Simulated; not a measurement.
**Br on Mg(0001): change of the work function**

How does Br on the fcc site change the work function of Mg(0001) as the layer fills?

Method: plane-wave DFT, PBE, built-in PAW.

## Step 1: Set-up

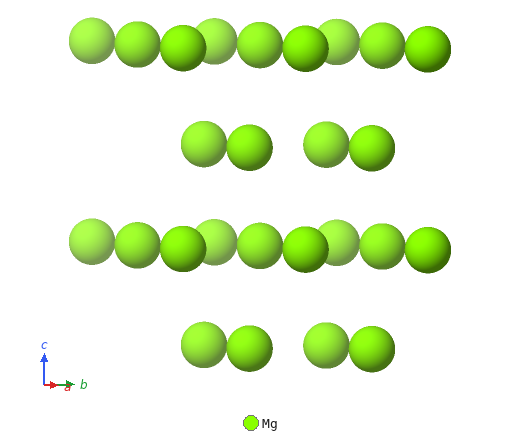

The cell as given, from the side, with the c axis up (magnesium green). 2×2×1 cells are drawn. Some periodic images of atoms are drawn too.

The cell holds 4 atoms: 4 Mg. Cell: a = 3.210 Å, b = 3.210 Å, c = 25.820 Å, α = 90.0°, β = 90.0°, γ = 60.0°. Vacuum lies along c.

## Step 2: The clean slab

The bare slab comes first, as the zero from which every change is counted. The two lowest layers are held at bulk places and the upper ones relax. The dipole correction removes the false field that a one-sided slab makes across the periodic vacuum, so each face gets a flat vacuum level of its own.

The input, input.yaml:

```yaml
crystal:
  lattice:
    - [3.21, 0.0, 0.0]
    - [1.605, 2.7799415461, 0.0]
    - [0.0, 0.0, 25.81956]
  atoms:
    - { symbol: Mg, position: [0.6666666667, 0.6666666667, 0.3485729424] }
    - { symbol: Mg, position: [0.0, 0.0, 0.4495243141] }
    - { symbol: Mg, position: [0.6666666667, 0.6666666667, 0.5504756859] }
    - { symbol: Mg, position: [0.0, 0.0, 0.6514270576] }
kpoints:
  mp_grid: { grid: [12, 12, 1] }
hamiltonian:
  xc: pbe
scf:
  occupations: { method: fermi_dirac, width: 0.1 }
  convergence: { dr2_threshold: 1.0e-08 }
efield:
  axis: 3
  dipole_correction: true
  ramp_position: 0.97
  ramp_width: 0.06
relax:
  f_tol: 0.02
  max_steps: 60
  constraints: [{ sites: [0, 1] }]
output:
  write_potential: true
  write_density: true
  volumetric_format: npy
```

Command:

```sh
dft run input.yaml --threads 4 --pin off --max-ram 6144MiB --backend cpu --events-out ev --progress --plain --runs-dir out
```

Numbers of over 12 decimals in the logs are rounded to 6 here.

The log of the run:

```text
Engine: dft, aarch64-unknown-linux-gnu
Pseudopotentials: kind: paw
Pseudopotential: Mg, paw, valence charge 10, recommended cutoff 420 eV (normal), Mg.paw
Functional definition: PBE
  parameter kappa = 0.804
  parameter beta = 0.066725
  exchange = pbe_x(kappa = kappa, mu = beta*pi^2/3)
  correlation = pbe_c(beta = beta)
Crystal: 4 atoms, lattice volume = 230.404 Å³
Basis set: ecut = 420 eV, 4575 PW (Γ), exchange–correlation on 48×48×360 points (8 copies of the dense FFT grid, shifted against one another)
Bands: 24, of which v1, the nominal top of the filled ones, is band 20 counted from 1 (19 counted from 0)
Symmetry: 6 space group operations
k-points: 19 of 144 (time reversal used)
Non-local potential: Mg, projectors of the file, l = 0: 3, l = 1: 2, l = 2: 1
PAW form: soft (Blöchl's): semilocal exchange-correlation on the pseudo side does not see the compensation charge
PAW one-centre angular grid: Mg, 110 points (default); XC on 64 Gauss nodes
Initial density: superposition of atomic densities (neutral atoms: chi_scale 0, normalization atom), corrected by the library's trained network
Initial wavefunctions: pseudopotential atomic-orbital guess
Functional: x = pbe(κ = 0.804, μ = 0.219515), c = pbe(β = 0.066725)
SCF iter   1: F=—  HF=-7694.613554 eV  |F-HF|=—  |Δ(HF+E_count)|=         —  Δρ=7.47e-4  dr2=5.39e-3  ethr=1.77e-3  p=0.000 e·Å  D=2.46e-14 V/Å  ΔV_dip=-0.00 eV  dr2_dipole=1.19e-8  V_vac-E_F(+/−)=3.79/3.79 eV  ⟨swp⟩=8.1  Hψ=2477  notcnv=0
efield: sawtooth ramp at fractional position 0.9700 (set: `efield.ramp_position`, or a place that a band, a saddle search or an elastic batch's reference lends), width 0.0600; the density the first Hamiltonian is built on has a dipole p = 0.000 e·Å; the dipole correction subtracts the counter field D = 2.46e-14 V/Å, which shifts the + side's vacuum level by -0.00 eV against the − side's; the planar-averaged density in the ramp window peaks in size at 1.5e-5 e/Å³
preconditioner: auto → LDOS  [metal: Δε(μ)=0.163 eV  Ē_g=4.548 eV  σ=0.100 eV  W_gap=0.39  n_scr=16 (ndim 8)  ℏωp=6.9 eV  f_vac=0.528  D(μ)=2.23/eV (n_scr^D=10)  β→1.0]
SCF iter   2: F=—  HF=-7694.613895 eV  |F-HF|=—  |Δ(HF+E_count)|=   3.41e-4  Δρ=2.82e-4  dr2=3.90e-4  ethr=1.35e-5  p=0.000 e·Å  D=1.21e-5 V/Å  ΔV_dip=-0.00 eV  dr2_dipole=1.36e-8  V_vac-E_F(+/−)=3.82/3.82 eV  ⟨swp⟩=2.1  Hψ=706  notcnv=0
SCF iter   3: F=—  HF=-7694.613928 eV  |F-HF|=—  |Δ(HF+E_count)|=   3.33e-5  Δρ=9.30e-5  dr2=4.23e-5  ethr=9.74e-7  p=-0.000 e·Å  D=-5.89e-8 V/Å  ΔV_dip=0.00 eV  dr2_dipole=1.59e-10  V_vac-E_F(+/−)=3.80/3.80 eV  ⟨swp⟩=2.3  Hψ=617  notcnv=0
SCF iter   4: F=—  HF=-7694.613952 eV  |F-HF|=—  |Δ(HF+E_count)|=   2.42e-5  Δρ=2.68e-5  dr2=4.91e-6  ethr=1.06e-7  p=-0.000 e·Å  D=-1.81e-7 V/Å  ΔV_dip=0.00 eV  dr2_dipole=5.22e-11  V_vac-E_F(+/−)=3.79/3.79 eV  ⟨swp⟩=2.0  Hψ=527  notcnv=0
SCF iter   5: F=—  HF=-7694.613928 eV  |F-HF|=—  |Δ(HF+E_count)|=   2.42e-5  Δρ=6.90e-6  dr2=4.91e-7  ethr=1.23e-8  p=-0.000 e·Å  D=-1.88e-7 V/Å  ΔV_dip=0.00 eV  dr2_dipole=5.14e-11  V_vac-E_F(+/−)=3.79/3.79 eV  ⟨swp⟩=2.1  Hψ=509  notcnv=0
SCF iter   6: F=—  HF=-7694.613928 eV  |F-HF|=—  |Δ(HF+E_count)|=   2.89e-7  Δρ=1.60e-6  dr2=2.03e-8  ethr=1.23e-9  p=-0.000 e·Å  D=-1.01e-7 V/Å  ΔV_dip=0.00 eV  dr2_dipole=9.73e-13  V_vac-E_F(+/−)=3.79/3.79 eV  ⟨swp⟩=2.0  Hψ=530  notcnv=0
SCF iter   7: F=-7694.613928 eV  HF=-7694.613928 eV  |F-HF|=7.76e-10  |Δ(HF+E_count)|=   7.81e-9  Δρ=3.80e-7  dr2=3.39e-10  ethr=2.50e-11  p=-0.000 e·Å  D=-4.93e-9 V/Å  ΔV_dip=0.00 eV  dr2_dipole=6.25e-13  V_vac-E_F(+/−)=3.79/3.79 eV  ⟨swp⟩=8.7  Hψ=2631  notcnv=0
SCF 1 converged in 7 iterations: F = -7694.613928 eV  dr2 = 3.39e-10
  greatest PAW one-centre occupation: 1.000 electrons in one spin orbital (limit 2), on the Mg atom at site 2 (counted from 0), in its partial waves of l = 0
relax step   1: F+E_penalty+E_count = -7694.61392834 eV  Δ(F+E_penalty+E_count) = +0.000e0 eV  max|allowed force component| = 4.415e-2 eV/Å  Δτ_max = 0.0000 Å  (7 SCF iters, accepted)
Initial density: handed on by an earlier stage of this run
Initial wavefunctions: those handed on with the density
iter 1 solved again at ethr=7.55e-6 eV; its pass at ethr=3.10e-3 eV (dr2=3.02e-3 eV) is discarded
SCF iter   1: F=—  HF=-7694.614720 eV  |F-HF|=—  |Δ(HF+E_count)|=         —  Δρ=2.19e-4  dr2=9.85e-4  ethr=7.55e-6  p=-0.000 e·Å  D=-2.12e-8 V/Å  ΔV_dip=0.00 eV  dr2_dipole=5.18e-5  V_vac-E_F(+/−)=3.79/3.79 eV  ⟨swp⟩=2.3  Hψ=1585  notcnv=0
efield: sawtooth ramp at fractional position 0.9700 (set: `efield.ramp_position`, or a place that a band, a saddle search or an elastic batch's reference lends), width 0.0600; the density the first Hamiltonian is built on has a dipole p = -0.000 e·Å; the dipole correction subtracts the counter field D = -2.12e-8 V/Å, which shifts the + side's vacuum level by +0.00 eV against the − side's; the planar-averaged density in the ramp window peaks in size at 3.7e-7 e/Å³
preconditioner: auto → LDOS  [metal: Δε(μ)=0.173 eV  Ē_g=4.535 eV  σ=0.100 eV  W_gap=0.41  n_scr=16 (ndim 8)  ℏωp=6.9 eV  f_vac=0.529  D(μ)=2.24/eV (n_scr^D=10)  β→1.0]
SCF iter   2: F=—  HF=-7694.614661 eV  |F-HF|=—  |Δ(HF+E_count)|=   5.88e-5  Δρ=7.35e-5  dr2=3.77e-5  ethr=2.46e-6  p=-0.000 e·Å  D=-6.75e-5 V/Å  ΔV_dip=0.00 eV  dr2_dipole=1.71e-6  V_vac-E_F(+/−)=3.79/3.79 eV  ⟨swp⟩=2.0  Hψ=503  notcnv=0
SCF iter   3: F=—  HF=-7694.614689 eV  |F-HF|=—  |Δ(HF+E_count)|=   2.74e-5  Δρ=2.08e-5  dr2=3.89e-6  ethr=9.43e-8  p=0.000 e·Å  D=9.60e-5 V/Å  ΔV_dip=-0.00 eV  dr2_dipole=1.68e-10  V_vac-E_F(+/−)=3.79/3.79 eV  ⟨swp⟩=2.0  Hψ=776  notcnv=0
SCF iter   4: F=—  HF=-7694.614664 eV  |F-HF|=—  |Δ(HF+E_count)|=   2.47e-5  Δρ=5.71e-6  dr2=4.02e-7  ethr=9.72e-9  p=0.000 e·Å  D=1.11e-4 V/Å  ΔV_dip=-0.00 eV  dr2_dipole=1.70e-8  V_vac-E_F(+/−)=3.79/3.79 eV  ⟨swp⟩=2.0  Hψ=522  notcnv=0
SCF iter   5: F=-7694.614664 eV  HF=-7694.614664 eV  |F-HF|=2.86e-9  |Δ(HF+E_count)|=   3.01e-8  Δρ=1.43e-6  dr2=7.86e-9  ethr=2.50e-11  p=0.000 e·Å  D=1.31e-4 V/Å  ΔV_dip=-0.00 eV  dr2_dipole=1.10e-9  V_vac-E_F(+/−)=3.79/3.79 eV  ⟨swp⟩=7.8  Hψ=2950  notcnv=0
SCF 2 converged in 5 iterations: F = -7694.614664 eV  dr2 = 7.86e-9
  greatest PAW one-centre occupation: 1.000 electrons in one spin orbital (limit 2), on the Mg atom at site 1 (counted from 0), in its partial waves of l = 0
relax step   2: F+E_penalty+E_count = -7694.61466413 eV  Δ(F+E_penalty+E_count) = -7.358e-4 eV  max|allowed force component| = 1.544e-2 eV/Å  Δτ_max = 0.0287 Å  (5 SCF iters, accepted)
NSCF: frozen V_eff on 19 k-points
the band table was solved once a step of the walk had ended and its energy, with any forces and stress, was formed, with the checks that follow a solve (2497 applications of the Hamiltonian). They found nothing against the state; the energy, forces and stress were not computed again (output.eigenvalues in the input reference)
WARN: The output density's exchange-correlation potential varies sharply where the density is thin. Do not read a vacuum level from v_tot or v_xc, or from such a field of the output density. On a cell that repeats whose density bears no net charge and no dipole along the vacuum's axis use v_es (v_loc + v_h of the components); under efield.dipole_correction with no amplitude use v_es + v_field, which holds any externa [...]
SCF converged after 5 iterations
Free energy (F): -7694.614664 eV
Harris-Foulkes:  -7694.614664 eV  (|F-HF|=2.86e-9)
Internal energy: -7694.543245 eV  (E = F + TS)
E sigma→0 (E₀):  -7694.578954 eV
Entropy (-TS):   -0.071420 eV (-17.855 meV/atom)
Fermi energy:    0.029478 eV
Dipole field:    D = 0.000172 V/Å  (p = 0.000220 e·Å, saw-weighted, corrected)
Work function:   Φ+ = 3.7873 eV   Φ− = 3.7918 eV
Levels:          The Fermi level and band energies are counted from a zero that moves with the ramp; work functions are not
--- Per-component energies (eV) ---
  E_band       = -1655.090314
  E_kinetic    = 297.500952
  E_local      = -32041.579309  (includes V_loc(G=0)·N_el)
  E_nonlocal   = 383.077104
  E_hartree    = 14982.417487
  E_xc         = -112.093321
  E_vxc        = -144.525410  (∫ρ·V_xc dr)
  E_paw        = -1170.697246  (= ΣΔE_a)
  E_vpaw       = -114.398191  (= ΣTr[D̂ρ^β])
  E_aug_tail   = -0.000015  (compensation charges beyond the density's cutoff)
  E_efield     = 0.000000  (sawtooth field / dipole correction)
  E_vefield    = -0.000058  (∫n·V_field dr)
  E_ewald      = 9966.831103
  E_smearing   = -0.071420  (= −TS)
  E_closure    = 0.000000  (closes the sum)
  Σ components = -7694.614664   (vs F -7694.614664, Δ=0.00e0)
--- Forces (eV/Å), atoms counted from 1 ---
  atom   1  Mg    -0.00000000     0.00000000    -0.04352538
  atom   2  Mg     0.00000000    -0.00000000     0.03942650
  atom   3  Mg    -0.00000000     0.00000000    -0.01135308
  atom   4  Mg     0.00000000    -0.00000000     0.01543567
  max |Σ_I F_I| component: 1.63e-5 eV/Å
--- Band table (eV; the first three rows and the last of 19) ---
  k-point 0: bands = [... 16 lower, -6.5118, -5.7358, -4.4563, -2.7079, -0.9499, 1.2324, 2.8336, 3.6962]
  k-point 1: bands = [... 16 lower, -6.3761, -5.6010, -4.3227, -2.5750, -0.8237, 1.3598, 2.9633, 3.8279]
  k-point 2: bands = [... 16 lower, -5.9704, -5.1979, -3.9232, -2.1781, -0.4451, 1.7374, 3.3475, 4.2198]
  k-point 18: bands = [... 16 lower, -0.2640, -0.2571, -0.2503, 0.4095, 0.4203, 0.4303, 1.5893, 2.1911]
--- Relaxed structure (2 steps of the walk, 2 accepted, 0 SCFs on fresh bases) ---
  F+E_penalty+E_count = -7694.61466413 eV   max|allowed force component| = 1.544e-2 eV/Å
  atoms:
    - { symbol: Mg, position: [0.666667, 0.666667, 0.348573] }
    - { symbol: Mg, position: [0.0, 0.0, 0.449524] }
    - { symbol: Mg, position: [0.666667, 0.666667, 0.550673] }
    - { symbol: Mg, position: [0, 0, 0.652538] }
```

Wall time 3.6 s (4 threads of Arm Neoverse V2, shared host); peak memory 0.47 GiB; 13 s of CPU time.

Step by step:

| step | energy less that of the first step (eV) | largest force component (eV/Å) |
| --- | --- | --- |
| 1 | 0.0000 | 0.0442 |
| 2 | -0.0007 | 0.0154 |

The run keeps the 6 symmetry operations that it works with, so distortions that break them were not tested.

The atoms that moved most (Å):

| atom | dx | dy | dz | length |
| --- | --- | --- | --- | --- |
| Mg4 | 0.000 | 0.000 | 0.029 | 0.029 |
| Mg3 | 0.000 | 0.000 | 0.005 | 0.005 |

Numbers from this step:

* energy at zero smearing: -7694.5790 eV
* work function, upper face: 3.787 eV
* dipole along the normal: 2.20e-4 e·Å

Running mean over 2.60652 Å of the planar mean; the ramp of the sawtooth is left out. The electron's electrostatic potential energy less the Fermi level by z:

| z (Å) | electron's electrostatic potential energy less the Fermi level (eV) |
| --- | --- |
| 4 | 3.79 |
| 5 | 3.78 |
| 6 | 3.64 |
| 7 | 2.60 |
| 8 | -2.09 |
| 9 | -4.02 |
| 10 | -4.04 |
| 11 | -4.01 |
| 12 | -3.99 |
| 13 | -3.98 |
| 14 | -4.00 |
| 15 | -3.95 |
| 16 | -3.97 |
| 17 | -3.95 |
| 18 | -1.31 |
| 19 | 2.90 |
| 20 | 3.68 |
| 21 | 3.78 |
| 22 | 3.79 |

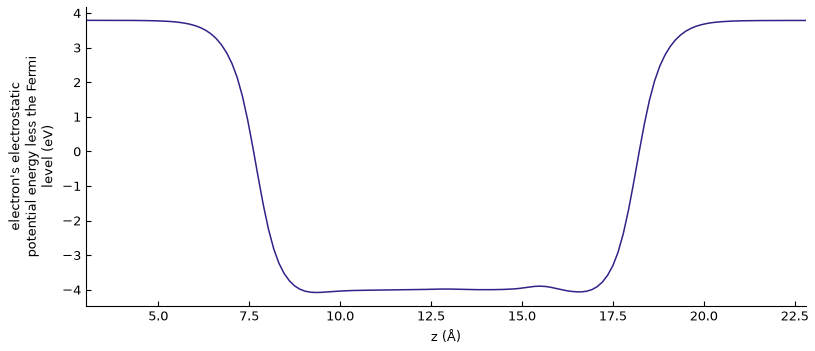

Electron's electrostatic potential energy less the Fermi level against z.

The relaxation took 2 steps and lowered the energy by 7.4e-4 eV; the largest force on the free atoms ends at 0.015 eV/Å.

The work function of the upper face is 3.79 eV.

[end of part 1 of 3]

[Logs are printed without paths, hosts, clocks, repeated set-up lines and the standing remarks that a program may print on its own settings, such as how far it seeks lower states.]

[Hosts, paths, dates, database ids (printed as entryN), source tags and the programs' standing remarks are cut or masked in the printed files.]

[Maps of the electrostatic potential energy from the program leave out the sawtooth potential of an applied field or a dipole correction, so their vacuum need not be flat; planar profiles and work functions include it.]
